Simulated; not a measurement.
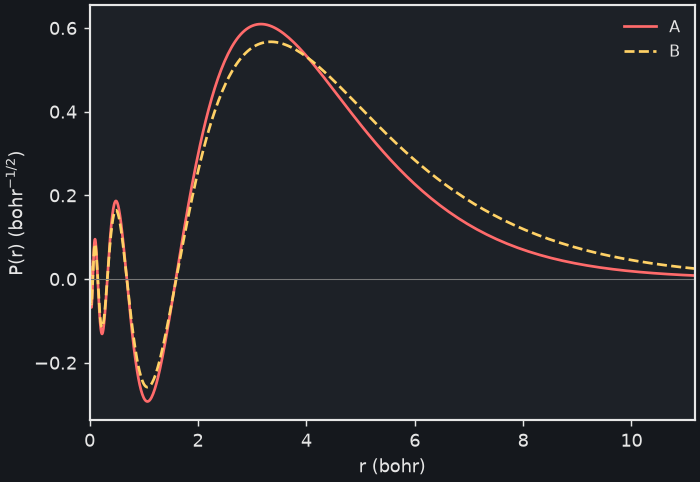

Two charge states of berkelium were computed: Bk in [Rn] 5f9 7s2 (open shells shared over both j by 2j + 1); Bk⁺ in [Rn] 5f9 7s1 (open shells shared over both j by 2j + 1). Level of theory: Dirac Kohn-Sham, PBE, spin-unpolarised, spherical densities, finite nucleus. Computed with the in-house radial solver.

The plot shows P(r) = r R(r) of the 7s orbital in both runs (large components where relativistic).

**Which curve belongs to which run?**

A is Bk⁺ in [Rn] 5f9 7s1 (open shells shared over both j by 2j + 1) (⟨r⟩ = 3.63 bohr, eigenvalue −9.24 eV); B is Bk in [Rn] 5f9 7s2 (open shells shared over both j by 2j + 1) (⟨r⟩ = 3.99 bohr, eigenvalue −3.95 eV). Fewer electrons screen less, so the orbital shrinks.

Cost: of two timed runs behind this, the shorter took 0.18 s of wall time and the longer 0.19 s, on one thread (processor not recorded).
